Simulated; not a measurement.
# Y2F: one candidate structure

Where does Y2F go from the start given, anti-cadmium chloride type (R-3m, No. 166)?

Program: an electronic-structure code. Level of theory: DFT PBE, scalar-relativistic, plane waves, PAW. These are calculated values, not measurements.

3 further runs of the same task are left out: 3 set aside as unsound or not needed.

### 1 Starting point

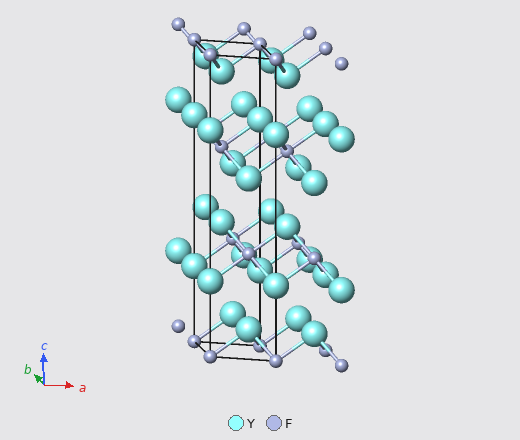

Start, viewed slightly off an axis; yttrium light teal, fluorine light blue. 2×2×1 cells are drawn. Atoms on the faces are drawn again on the opposite ones. The cell drawn here is the conventional one.

As a file:

```
Y F
1.0
     1.85003    1.06811    5.58756
    -1.85003    1.06811    5.58756
     0.00000   -2.13623    5.58756
Y F
2 1
Cartesian
  0.0000 0.0000 12.5720
  0.0000 0.0000 4.1907
  0.0000 0.0000 0.0000
```

### 2 Quick check of gap, pressure and forces

input.yaml

```yaml
crystal:
  lattice:
    - [1.8500294283, 1.0681149885, 5.5875621349]
    - [-1.8500294283, 1.0681149885, 5.5875621349]
    - [0.0, -2.1362299769, 5.5875621349]
  atoms:
    - { symbol: "Y", position: [0.75, 0.75, 0.75] }
    - { symbol: "Y", position: [0.25, 0.25, 0.25] }
    - { symbol: F, position: [0.0, 0.0, 0.0] }
basis:
  ecutwfc: 420
kpoints:
  mp_grid: { grid: [6, 6, 6] }
hamiltonian:
  xc: pbe
scf:
  occupations: { method: gaussian, width: 0.1 }
  lower_state_search: "off"
output:
  forces: true
  stress: true
  eigenvalues: true
```

The run is started by

```
dft run input.yaml --threads 1 --pin off --max-ram 2560MiB --backend cpu --events-out ev --progress --plain --runs-dir out
```

What it wrote, cut to the lines that bear on the results:

```text
[...]
SCF converged after 7 iterations
Free energy (F): -8507.349778 eV
[...]
E sigma→0 (E₀):  -8507.344892 eV
Entropy (-TS):   -0.009771 eV (-3.257 meV/atom)
Fermi energy:    10.715834 eV
[...]
--- Forces (eV/Å), atoms counted from 1 ---
  atom   1  Y     -0.00000000    -0.00000000    -0.07088905
  atom   2  Y      0.00000000     0.00000000     0.07088905
  atom   3  F     -0.00000000     0.00000000     0.00000000
[...]
--- Stress (GPa, compression-positive) ---
       -0.672606       0.000000       0.000000
        0.000000      -0.672606       0.000000
        0.000000       0.000000       3.013611
  P = ⅓ Tr σ = 0.5561 GPa (5.561 kbar)
--- Band table (eV; the first three rows and the last of 32) ---
  k-point 0: bands = ["-32.1760", "-32.0871", "-15.6688", "-12.2283", "-12.0262", "-12.0262", "-11.9298", "-11.9298", "-11.8622", "2.6148", "2.7994", "2.7994", "7.0690", "10.0966", "11.8178", "11.8178", "12.5939", "13.0166", "13.0166"]
[...]
```

Wall time 1.7 s (1 thread of Arm Neoverse V2, shared host); peak memory 0.31 GiB.

Read-out: pressure 0.6 GPa, largest force 0.07 eV/Å, gap on this mesh none (metal). The gap decides the next run's mesh: 12×12×12 points.

(Continued in part 2 of 3.)
